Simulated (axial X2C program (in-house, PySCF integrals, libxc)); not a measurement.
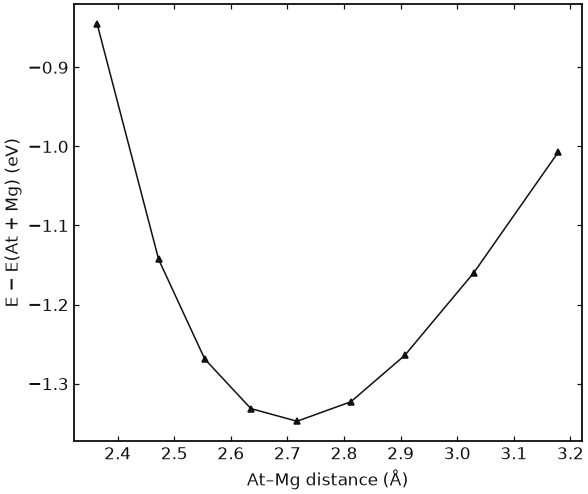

Energy at 9 bond lengths, for one set of occupations held fixed; the line joins the points. A polynomial of degree 6 through 9 points gives rₑ = 2.709 Å, ωₑ = 261.0 cm⁻¹, ωₑxₑ = 1.2 cm⁻¹ and Bₑ = 0.1067 cm⁻¹. The minimum lies 1.35 eV below At + Mg, each computed as one determinant at the same level.

**Relativistic diatomic calculation, with input and output: AtMg**

AtMg, single determinant with Ω = 1/2. Computed at this level: PBE0, two-component X2C with atomic mean-field Coulomb and Gaunt terms, At dyall-cv3z, Mg dyall-cv3z (cores contracted) (axial X2C program (in-house, PySCF integrals, libxc)).

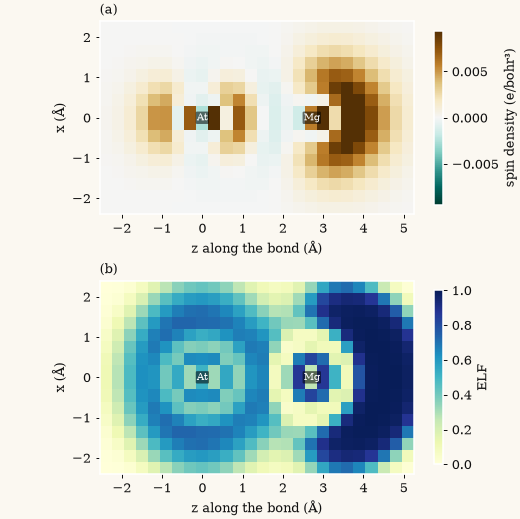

(a) spin density; (b) electron localisation function, in a plane that holds the axis, at 2.72 Å, on points 0.3 Å apart (one half computed, the other mirrored); the structure near the nuclei is finer than these points.

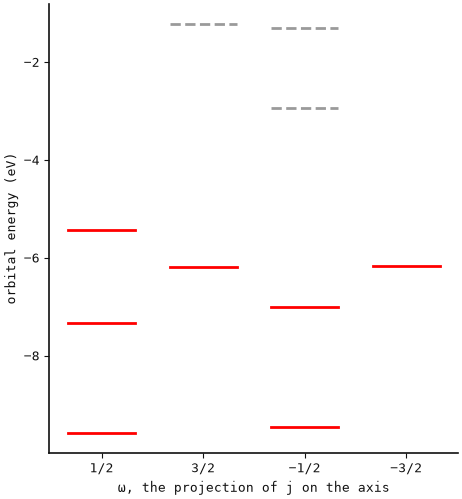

Orbital energies near the frontier at 2.72 Å, filled (solid) and empty (dashed). The highest filled spinor (1/2; 44 % Mg s, 28 % Mg p) lies at −5.43 eV, the lowest empty one (−1/2; 63 % Mg s, 17 % Mg p) at −2.94 eV.

These pictures come from the run below.

## Input
```
{"zs": [85, 12], "q": 0, "bas": ["dyall-cv3z", "dyall-cv3z"], "levels": ["PBE0", "HF", "BHandHLYP"], "cc": true, "r0": 2.86, "thr": -1.0, "nmax": 90, "npts": 10, "nst": 2, "ntry": 6}
```

The line is the task of a batch: nuclear charges, charge, bases, the levels to run, a first guess of the distance and further settings. This report covers PBE0 with spin-orbit coupling. The log is that of the reference distance 2.717 Å, started from orbitals converged before.

Launched within a batch (the task file carries these settings):
```bash
python <driver script> task.json out
```

## Output
```
two-component X2C + atomic mean field  PBE0
basis functions 232  fitting functions 1127  grid points 5082
iter        total energy     max residual
   1     -23085.027751543     8.68e-05
   2     -23085.027751543     2.50e-06
converged
one-electron -31885.86525728  Coulomb 9062.75850490  exact exchange -107.72005195  xc functional -329.87001937  nuclear repulsion 198.66056501  atomic mean-field constant -22.99149286
```

## The points of the curve

| R (Å) | E (hartree) | dipole (D; origin at the first atom, positive when the second is positive) | highest filled (eV) | lowest empty (eV) |
| --- | --- | --- | --- | --- |
| 2.364 | −23085.009288 | 1.45 | −5.13 | −2.50 |
| 2.473 | −23085.020235 | 1.84 | −5.23 | −2.63 |
| 2.554 | −23085.024865 | 2.14 | −5.30 | −2.73 |
| 2.635 | −23085.027164 | 2.43 | −5.37 | −2.84 |
| 2.717 | −23085.027752 | 2.73 | −5.43 | −2.94 |
| 2.812 | −23085.026846 | 3.05 | −5.49 | −3.06 |
| 2.907 | −23085.024694 | 3.35 | −5.54 | −3.17 |
| 3.030 | −23085.020844 | 3.69 | −5.60 | −3.31 |
| 3.179 | −23085.015234 | 4.01 | −5.66 | −3.46 |

## Results in brief

- outcome: converged
- bond length rₑ: 2.709 Å
- ωₑ: 261.0 cm⁻¹
- energy at the minimum: −23085.02776 hartree
- depth below the fragments: 1.35 eV
- hardware: 1 thread of INTEL XEON PLATINUM @ 2.10GHz (Emerald Rapids), 24 GiB of memory available, shared host
- wall time: 17 s
- peak memory: 0.67 GiB

## Remarks

To bear in mind: 9 of the 10 points asked for were kept.
